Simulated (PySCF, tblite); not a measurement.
# CH4N radical: changes of charge

Aim: compute the changes of charge of CH4N radical (`C[NH]`).

Computed with tblite 0.8.0 and PySCF 2.14.0 and routines of our own; the level stands in each step. Atoms count from 0.

### Step 1. The starting structure

6 atoms, charge 0, multiplicity 2; geometry from: start built from the parent or by distance geometry.

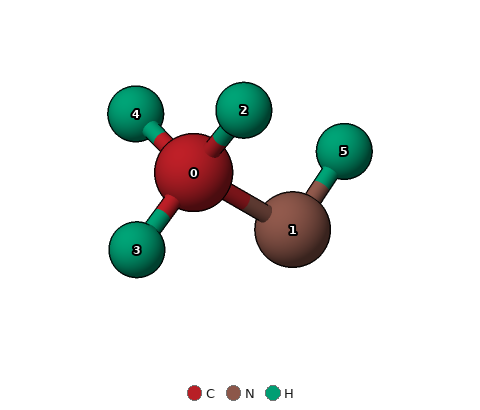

The starting geometry (carbon red, nitrogen brown, hydrogen teal).

### Step 2. Relaxing the molecule with GFN2-xTB

What the job is given:

```
{"job": {"kind": "relax", "xc": "GFN2-xTB", "basis": "xTB"}, "charge": 0, "multiplicity": 2}
C     -0.402800    -0.019700    -0.009500
N      0.907000    -0.451400    -0.411700
H     -0.405900    -0.077700     1.114300
H     -1.140600    -0.673800    -0.504000
H     -0.511100     1.033300    -0.341300
H      1.559700     0.193300     0.109000
```

Command:

```console
OMP_NUM_THREADS=1 python redox_run.py task.json out
```

One launch serves the whole session: the jobs run in the order shown.

The program printed:

```text
step      E/eV     max force
  0    -190.19305    1.551
  1    -190.26463    0.754
  2    -190.29011    0.502
  3    -190.30699    0.487
  4    -190.32166    0.321
  5    -190.32767    0.239
  6    -190.33164    0.201
  7    -190.33395    0.214
  8    -190.33595    0.140
  9    -190.33696    0.106
 10    -190.33731    0.052
 11    -190.33740    0.031
 12    -190.33745    0.018
 13    -190.33747    0.009
```

Along the way:

```tsv
step	energy from step 0 (eV)	largest force (eV/Å)
0	0.0000	1.5512
1	-0.0716	0.7535
2	-0.0971	0.5020
3	-0.1139	0.4873
4	-0.1286	0.3205
5	-0.1346	0.2390
6	-0.1386	0.2011
7	-0.1409	0.2143
8	-0.1429	0.1401
9	-0.1439	0.1064
10	-0.1443	0.0518
11	-0.1444	0.0312
12	-0.1444	0.0177
13	-0.1444	0.0095
```

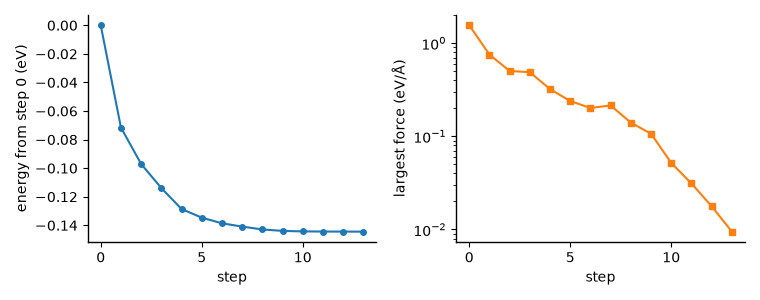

Energy and force, step by step.

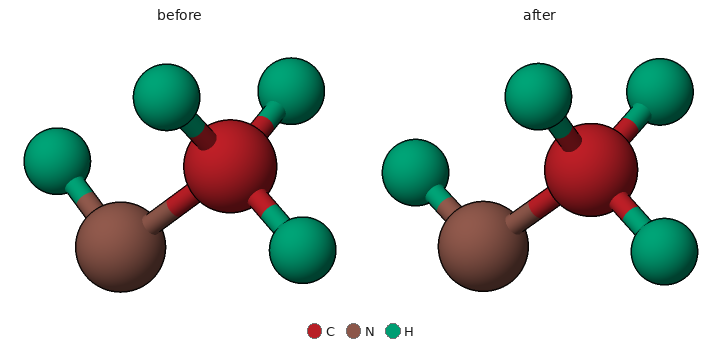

The geometry before (left) and after (right).

Close pairs (by a distance rule), those that changed most:

```tsv
bond	before (Å)	after (Å)	change (Å)
C0–N1	1.437	1.394	-0.043
N1–H5	1.055	1.020	-0.035
C0–H2	1.125	1.103	-0.022
C0–H3	1.103	1.091	-0.012
C0–H4	1.109	1.104	-0.005
```

The final coordinates are the input of the step that follows.

### Step 3. Harmonic vibrations with GFN2-xTB

What the job is given:

```
{"job": {"kind": "ir", "xc": "GFN2-xTB", "basis": "xTB"}, "charge": 0, "multiplicity": 2}
C     -0.364358    -0.024465    -0.011422
N      0.914174    -0.424407    -0.396956
H     -0.501548    -0.042436     1.083348
H     -1.104382    -0.671417    -0.484624
H     -0.566343     1.023989    -0.292063
H      1.628702     0.142717     0.058567
```

The program printed:

```text
mode    cm-1     km/mol
  1     124.2     20.81
  2     920.2     10.19
  3     990.3     25.65
  4    1171.5      0.36
  5    1295.9     19.92
  6    1337.1     21.10
  7    1418.6     10.46
  8    1450.2     14.20
  9    2781.4     11.57
 10    2830.4     19.94
 11    2995.3     28.98
 12    3312.1     31.59
ZPE 123.378  H(298)-E 135.474  G(298)-E 61.030 kJ/mol  S 249.69 J/(mol K)
```

The strongest bands and the atoms that carry them (share of the mass-weighted mode):

```tsv
cm⁻¹	km/mol	atoms
124	20.8	H5 64 %, H4 11 %, N1 11 %
990	25.6	H5 37 %, H3 29 %, H2 14 %, H4 12 %
1296	19.9	H5 51 %, C0 16 %, H3 11 %, N1 11 %
1337	21.1	H2 40 %, H4 39 %, H3 13 %
1450	14.2	H3 36 %, H2 31 %, H4 23 %
2830	19.9	H2 54 %, H4 41 %
2995	29.0	H3 93 %
3312	31.6	H5 93 %
```

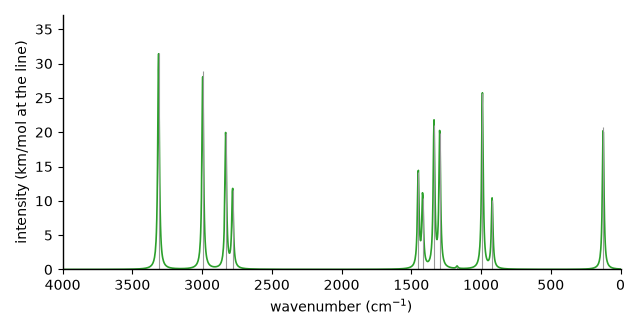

The infrared spectrum from these modes, unscaled. Lines are broadened to a width of 14 cm⁻¹ (Lorentzian).

### Step 4. Geometry optimisation at PBE0-D3(BJ)/ma-def2-SVP

The job, as its differences from that of step 3:

```diff
@@ -1,2 +1,2 @@
-{"job": {"kind": "ir", "xc": "GFN2-xTB", "basis": "xTB"}, "charge": 0, "multiplicity": 2}
+{"job": {"xc": "PBE0", "basis": "ma-def2-SVP", "d3": "d3bj", "grid": 1, "kind": "geom"}, "charge": 0, "multiplicity": 2}
 C     -0.364358    -0.024465    -0.011422
```

The program printed:

```text
step   0  E = -95.00978802  max force = 0.017943
step   1  E = -95.01100952  max force = 0.001186
step   2  E = -95.01101875  max force = 0.000162
optimisation converged
```

Run time: 2.5 s. Hardware: 1 thread of Arm Neoverse V2, shared host.

Step by step:

```tsv
step	energy from step 0 (eV)	largest force component (eV/Å)
0	0.0000	0.9227
1	-0.0332	0.0610
2	-0.0335	0.0083
```

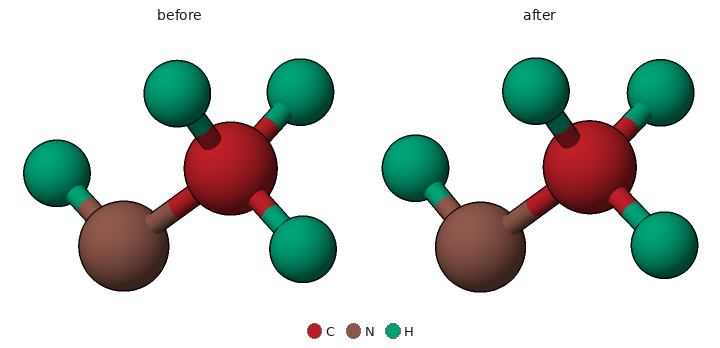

The geometry before (left) and after (right).

Close pairs (by a distance rule), those that changed most:

```tsv
bond	before (Å)	after (Å)	change (Å)
C0–N1	1.394	1.425	+0.031
C0–H3	1.091	1.100	+0.009
N1–H5	1.020	1.029	+0.009
C0–H2	1.103	1.110	+0.006
C0–H4	1.104	1.110	+0.006
```

The end geometry stands in the next job.

```tsv
at the end point	value
point group (found at 0.08 Å tolerance)	Cs
rotational constants (GHz, main isotopes)	124.0, 25.721, 24.546
dipole moment (D)	2.24
⟨S²⟩	0.754
```

### Step 5. Harmonic vibrations (CH4N radical): PBE0-D3(BJ)/ma-def2-SVP

What the job is given:

```
{"job": {"xc": "PBE0", "basis": "ma-def2-SVP", "d3": "d3bj", "grid": 2, "kind": "hessian"}, "charge": 0, "multiplicity": 2}
C     -0.362446    -0.028102    -0.012804
N      0.942496    -0.439639    -0.411687
H     -0.491999    -0.072416     1.088577
H     -1.138146    -0.655418    -0.477158
H     -0.560988     1.028998    -0.287013
H      1.616589     0.176375     0.062148
```

The program printed:

```text
coarse grid: 4632 points
cycle   1  E = -94.9857858063  dE = -6.858e-02  |g| = 1.478e-01  |ddm| = 1.555e+00
cycle   2  E = -94.9930238369  dE = -7.238e-03  |g| = 1.295e-01  |ddm| = 3.892e-01
cycle   3  E = -95.0013342885  dE = -8.310e-03  |g| = 3.005e-02  |ddm| = 1.678e-01
cycle   4  E = -95.0018437036  dE = -5.094e-04  |g| = 1.026e-02  |ddm| = 3.105e-02
cycle   5  E = -95.0019021580  dE = -5.845e-05  |g| = 5.203e-03  |ddm| = 1.552e-02
cycle   6  E = -95.0019173558  dE = -1.520e-05  |g| = 8.972e-04  |ddm| = 4.996e-03
cycle   7  E = -95.0019181622  dE = -8.063e-07  |g| = 2.590e-04  |ddm| = 1.741e-03
final grid: 43688 points
cycle   8  E = -95.0110107580  dE = -7.918e-06  |g| = 3.133e-03  |ddm| = 8.265e-03
cycle   9  E = -95.0110097918  dE =  9.662e-07  |g| = 3.449e-03  |ddm| = 6.059e-03
cycle  10  E = -95.0110159480  dE = -6.156e-06  |g| = 1.392e-04  |ddm| = 3.190e-03
cycle  11  E = -95.0110159568  dE = -8.767e-09  |g| = 8.155e-05  |ddm| = 1.977e-04
cycle  12  E = -95.0110159607  dE = -3.898e-09  |g| = 2.109e-05  |ddm| = 1.050e-04
cycle  13  E = -95.0110159613  dE = -6.209e-10  |g| = 5.322e-06  |ddm| = 6.209e-05
cycle  14  E = -95.0110159614  dE = -7.370e-11  |g| = 1.720e-06  |ddm| = 2.124e-05
converged SCF energy = -95.0110159614

mode    cm-1
  1     248.2
  2     946.5
  3    1002.5
  4    1107.9
  5    1307.5
  6    1370.6
  7    1451.1
  8    1463.5
  9    2972.9
 10    3034.5
 11    3136.9
 12    3459.1
ZPE 128.605  H(298)-E 140.164  G(298)-E 67.080 kJ/mol  S 245.13 J/(mol K)
```

Run time: 22 s. Hardware: 1 thread of Arm Neoverse V2, shared host; peak memory 0.77 GiB.

Zero-point energy 128.60 kJ/mol (xTB gave 123.38).

### Step 6. Single point (CH4N radical): wB97X-D3(BJ)/ma-def2-TZVP

Geometry: PBE0-D3(BJ)/ma-def2-SVP.

What the job is given:

```
{"job": {"kind": "sp", "xc": "wB97X", "basis": "ma-def2-TZVP", "d3": "d3bj", "grid": 2}, "charge": 0, "multiplicity": 2}
C     -0.362446    -0.028102    -0.012804
N      0.942496    -0.439639    -0.411687
H     -0.491999    -0.072416     1.088577
H     -1.138146    -0.655418    -0.477158
H     -0.560988     1.028998    -0.287013
H      1.616589     0.176375     0.062148
```

The program printed:

```text
coarse grid: 4632 points
cycle   1  E = -95.2551597465  dE = -6.951e-02  |g| = 1.682e-01  |ddm| = 1.085e+00
cycle   2  E = -95.2701789182  dE = -1.502e-02  |g| = 1.039e-01  |ddm| = 2.077e-01
cycle   3  E = -95.2748084622  dE = -4.630e-03  |g| = 3.086e-02  |ddm| = 7.395e-02
cycle   4  E = -95.2756022324  dE = -7.938e-04  |g| = 9.937e-03  |ddm| = 2.744e-02
cycle   5  E = -95.2757856064  dE = -1.834e-04  |g| = 2.745e-03  |ddm| = 1.609e-02
cycle   6  E = -95.2758041768  dE = -1.857e-05  |g| = 7.293e-04  |ddm| = 5.387e-03
cycle   7  E = -95.2758051281  dE = -9.513e-07  |g| = 2.315e-04  |ddm| = 1.747e-03
final grid: 43688 points
cycle   8  E = -95.2681925440  dE = -1.832e-05  |g| = 1.349e-03  |ddm| = 1.111e-02
cycle   9  E = -95.2681932281  dE = -6.841e-07  |g| = 7.985e-04  |ddm| = 1.472e-03
cycle  10  E = -95.2681935203  dE = -2.922e-07  |g| = 1.502e-04  |ddm| = 4.949e-04
cycle  11  E = -95.2681935458  dE = -2.549e-08  |g| = 4.382e-05  |ddm| = 2.664e-04
cycle  12  E = -95.2681935492  dE = -3.450e-09  |g| = 1.285e-05  |ddm| = 1.246e-04
converged SCF energy = -95.2681935492
```

It took 1.9 s on 1 thread of Arm Neoverse V2, shared host.

### Step 7. Single point (CH4N−): wB97X-D3(BJ)/ma-def2-TZVP

Geometry: PBE0-D3(BJ)/ma-def2-SVP, that of another charge or spin state.

What the job is given:

```
{"job": {"kind": "sp", "xc": "wB97X", "basis": "ma-def2-TZVP", "d3": "d3bj", "grid": 2}, "charge": -1, "multiplicity": 1}
C     -0.362446    -0.028102    -0.012804
N      0.942496    -0.439639    -0.411687
H     -0.491999    -0.072416     1.088577
H     -1.138146    -0.655418    -0.477158
H     -0.560988     1.028998    -0.287013
H      1.616589     0.176375     0.062148
```

The program printed:

```text
coarse grid: 4632 points
cycle   1  E = -95.1635715416  dE =  2.208e-02  |g| = 6.544e-01  |ddm| = 1.551e+00
cycle   2  E = -95.1008159633  dE =  6.276e-02  |g| = 8.937e-01  |ddm| = 2.033e+00
cycle   3  E = -95.2840191658  dE = -1.832e-01  |g| = 2.944e-02  |ddm| = 1.251e+00
cycle   4  E = -95.2843645805  dE = -3.454e-04  |g| = 1.240e-02  |ddm| = 1.229e-01
cycle   5  E = -95.2844277027  dE = -6.312e-05  |g| = 3.848e-03  |ddm| = 4.788e-02
cycle   6  E = -95.2844389960  dE = -1.129e-05  |g| = 1.523e-03  |ddm| = 1.611e-02
cycle   7  E = -95.2844412905  dE = -2.295e-06  |g| = 6.309e-04  |ddm| = 4.425e-03
final grid: 43688 points
cycle   8  E = -95.2769395140  dE = -1.727e-05  |g| = 1.660e-03  |ddm| = 1.692e-02
cycle   9  E = -95.2769400398  dE = -5.257e-07  |g| = 1.265e-03  |ddm| = 3.975e-03
cycle  10  E = -95.2769404171  dE = -3.773e-07  |g| = 2.960e-04  |ddm| = 1.125e-03
cycle  11  E = -95.2769404654  dE = -4.831e-08  |g| = 1.669e-04  |ddm| = 1.085e-03
cycle  12  E = -95.2769404811  dE = -1.568e-08  |g| = 4.777e-05  |ddm| = 4.305e-04
cycle  13  E = -95.2769404882  dE = -7.089e-09  |g| = 1.734e-05  |ddm| = 5.445e-04
converged SCF energy = -95.2769404882
```

It took 1.1 s on 1 thread of Arm Neoverse V2, shared host.

### Step 8. Optimising the geometry with GFN2-xTB

This step treats CH4N−, `C[NH-]`.

What the job is given:

```
{"job": {"kind": "relax", "xc": "GFN2-xTB", "basis": "xTB"}, "charge": -1, "multiplicity": 1}
C     -0.346200    -0.034200    -0.018100
N      0.931800    -0.431000    -0.434700
H     -0.474600    -0.080000     1.091800
H     -1.140600    -0.640800    -0.497800
H     -0.564200     1.025200    -0.275700
H      1.605600     0.174700     0.053400
```

The program printed:

```text
step      E/eV     max force
  0    -195.42049    1.178
  1    -195.47639    0.782
  2    -195.51621    0.428
  3    -195.52483    0.339
  4    -195.53127    0.280
  5    -195.53703    0.286
  6    -195.54291    0.222
  7    -195.54505    0.109
  8    -195.54554    0.060
  9    -195.54576    0.043
 10    -195.54587    0.025
 11    -195.54591    0.015
 12    -195.54592    0.009
```

Along the way:

```tsv
step	energy from step 0 (eV)	largest force (eV/Å)
0	0.0000	1.1780
1	-0.0559	0.7820
2	-0.0957	0.4284
3	-0.1043	0.3393
4	-0.1108	0.2795
5	-0.1165	0.2856
6	-0.1224	0.2216
7	-0.1246	0.1089
8	-0.1250	0.0600
9	-0.1253	0.0434
10	-0.1254	0.0249
11	-0.1254	0.0145
12	-0.1254	0.0093
```

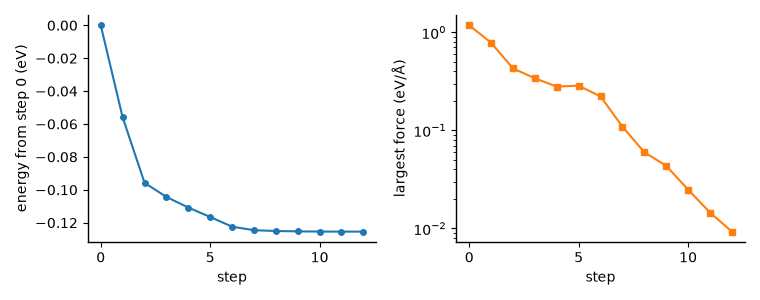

Energy and force, step by step.

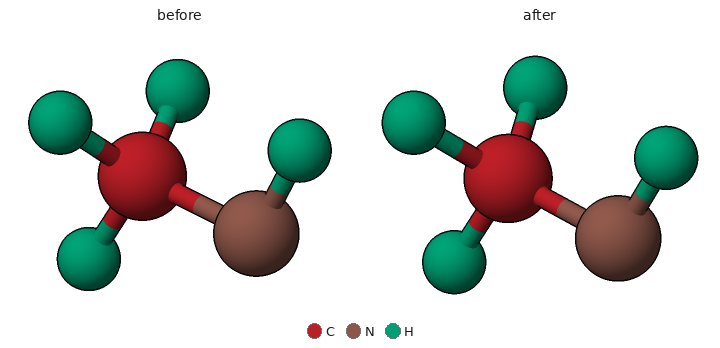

The geometry before (left) and after (right).

Distances of close pairs at the start and the end, largest changes first:

```tsv
bond	before (Å)	after (Å)	change (Å)
C0–H4	1.112	1.183	+0.071
C0–H2	1.118	1.180	+0.062
C0–N1	1.402	1.372	-0.030
N1–H5	1.029	1.040	+0.011
C0–H3	1.109	1.107	-0.002
```

The end geometry stands in the next job.

### Step 9. Infrared spectrum with GFN2-xTB

What the job is given:

```
{"job": {"kind": "ir", "xc": "GFN2-xTB", "basis": "xTB"}, "charge": -1, "multiplicity": 1}
C     -0.301795    -0.029262    -0.023596
N      0.933781    -0.451801    -0.444504
H     -0.551755    -0.074525     1.128664
H     -1.086679    -0.651988    -0.493715
H     -0.633833     1.080223    -0.265758
H      1.652032     0.141131     0.017823
```

The program printed:

```text
mode    cm-1     km/mol
  1     451.4    218.85
  2     997.8    309.50
  3    1056.1    489.56
  4    1081.7     74.13
  5    1298.0    512.68
  6    1397.6    133.67
  7    1458.7    241.19
  8    1536.5     78.80
  9    1709.8    506.94
 10    2071.1    720.16
 11    2764.1    332.85
 12    3031.9    360.49
ZPE 112.777  H(298)-E 123.710  G(298)-E 53.610 kJ/mol  S 235.12 J/(mol K)
```

Which atoms move in the most intense modes:

```tsv
cm⁻¹	km/mol	atoms
998	309.5	H3 25 %, H5 23 %, N1 17 %, C0 16 %
1056	489.6	C0 46 %, N1 27 %
1298	512.7	H3 32 %, H4 29 %, H2 27 %
1459	241.2	H2 28 %, H4 26 %, H3 22 %, C0 11 %
1710	506.9	H4 39 %, H2 37 %, H3 23 %
2071	720.2	H2 50 %, H4 44 %
2764	332.9	H3 93 %
3032	360.5	H5 93 %
```

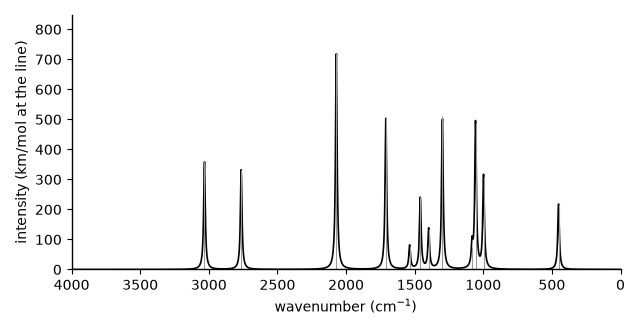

The infrared spectrum from these modes, unscaled. Lines are broadened to a width of 14 cm⁻¹ (Lorentzian).

### Step 10. Optimising the geometry at PBE0-D3(BJ)/ma-def2-SVP

This step treats CH₄N−, `C[NH-]`.

The job, as its differences from that of step 9:

```diff
@@ -1,2 +1,2 @@
-{"job": {"kind": "ir", "xc": "GFN2-xTB", "basis": "xTB"}, "charge": -1, "multiplicity": 1}
+{"job": {"xc": "PBE0", "basis": "ma-def2-SVP", "d3": "d3bj", "grid": 1, "kind": "geom"}, "charge": -1, "multiplicity": 1}
 C     -0.301795    -0.029262    -0.023596
```

The program printed:

```text
step   0  E = -95.01588285  max force = 0.032765
step   1  E = -95.01711917  max force = 0.017855
step   2  E = -95.01805212  max force = 0.007248
step   3  E = -95.01816286  max force = 0.003801
step   4  E = -95.01819443  max force = 0.000473
step   5  E = -95.01819624  max force = 0.000311
optimisation converged
```

It took 2.9 s on 1 thread of Arm Neoverse V2, shared host.

The steps of the relaxation:

```tsv
step	energy from step 0 (eV)	largest force component (eV/Å)
0	0.0000	1.6848
1	-0.0336	0.9181
2	-0.0590	0.3727
3	-0.0620	0.1955
4	-0.0629	0.0243
5	-0.0630	0.0160
```

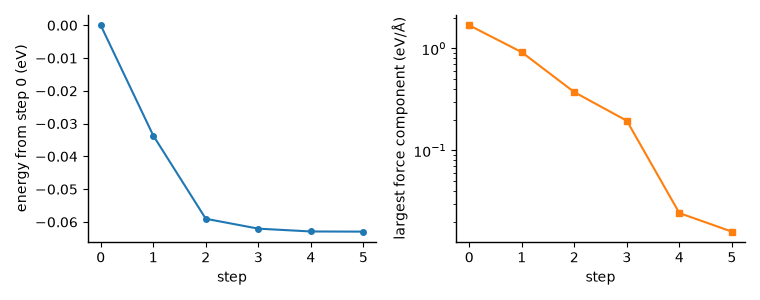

Energy and force, step by step.

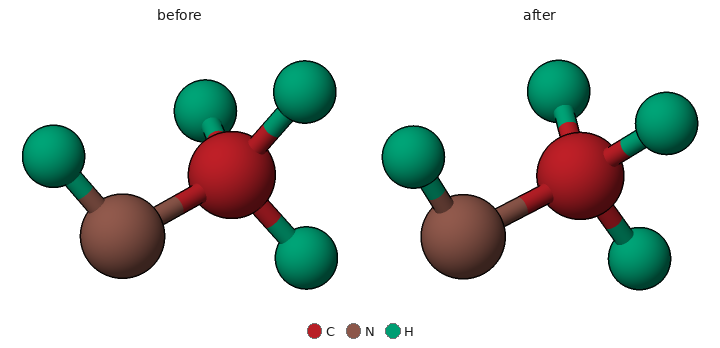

Before and after, at one scale.

Close pairs (by a distance rule), those that changed most:

```tsv
bond	before (Å)	after (Å)	change (Å)
C0–N1	1.372	1.416	+0.044
C0–H4	1.183	1.143	-0.040
C0–H2	1.180	1.144	-0.036
N1–H5	1.040	1.027	-0.013
C0–H3	1.107	1.115	+0.008
```

The final coordinates are the input of the step that follows.

```tsv
at the end point	value
point group (found at 0.08 Å tolerance)	Cs
rotational constants (GHz, main isotopes)	125.4, 25.228, 24.204
```

### Step 11. Harmonic vibrations (CH₄N−, C[NH-]): PBE0-D3(BJ)/ma-def2-SVP

What the job is given:

```
{"job": {"xc": "PBE0", "basis": "ma-def2-SVP", "d3": "d3bj", "grid": 2, "kind": "hessian"}, "charge": -1, "multiplicity": 1}
C     -0.310276    -0.036926     0.012906
N      0.979517    -0.488110    -0.359363
H     -0.507171     0.183232     1.118100
H     -1.077583    -0.808705    -0.230483
H     -0.718145     0.903542    -0.492524
H      1.644540     0.259593    -0.129890
```

The program printed:

```text
coarse grid: 4632 points
cycle   1  E = -94.8836172205  dE =  7.925e-03  |g| = 6.471e-01  |ddm| = 2.202e+00
cycle   2  E = -93.5532583041  dE =  1.330e+00  |g| = 1.832e+00  |ddm| = 4.403e+01
cycle   3  E = -94.9935273736  dE = -1.440e+00  |g| = 2.221e-01  |ddm| = 4.397e+01
cycle   4  E = -95.0055621137  dE = -1.203e-02  |g| = 1.057e-01  |ddm| = 4.078e-01
cycle   5  E = -95.0086303687  dE = -3.068e-03  |g| = 3.039e-02  |ddm| = 1.513e-01
cycle   6  E = -95.0088410020  dE = -2.106e-04  |g| = 3.096e-03  |ddm| = 3.324e-02
cycle   7  E = -95.0088434037  dE = -2.402e-06  |g| = 9.007e-04  |ddm| = 7.216e-03
final grid: 43688 points
cycle   8  E = -95.0181967043  dE = -4.538e-06  |g| = 4.544e-03  |ddm| = 1.614e-02
cycle   9  E = -95.0181882303  dE =  8.474e-06  |g| = 7.365e-03  |ddm| = 1.374e-02
cycle  10  E = -95.0182021086  dE = -1.388e-05  |g| = 7.921e-04  |ddm| = 8.826e-03
cycle  11  E = -95.0182022550  dE = -1.464e-07  |g| = 7.557e-05  |ddm| = 8.355e-04
cycle  12  E = -95.0182022567  dE = -1.635e-09  |g| = 1.288e-05  |ddm| = 3.101e-04
cycle  13  E = -95.0182022568  dE = -9.356e-11  |g| = 2.062e-06  |ddm| = 1.511e-04
converged SCF energy = -95.0182022568

mode    cm-1
  1     373.9
  2    1007.1
  3    1091.8
  4    1107.1
  5    1301.0
  6    1406.3
  7    1419.6
  8    1453.3
  9    2480.0
 10    2608.2
 11    2920.5
 12    3424.1
ZPE 123.172  H(298)-E 134.277  G(298)-E 63.800 kJ/mol  S 236.38 J/(mol K)
```

It took 11 s on 1 thread of Arm Neoverse V2, shared host; peak memory 0.75 GiB.

Zero-point energy 123.17 kJ/mol (xTB gave 112.78).

(Part 1 of 2 ends here.)
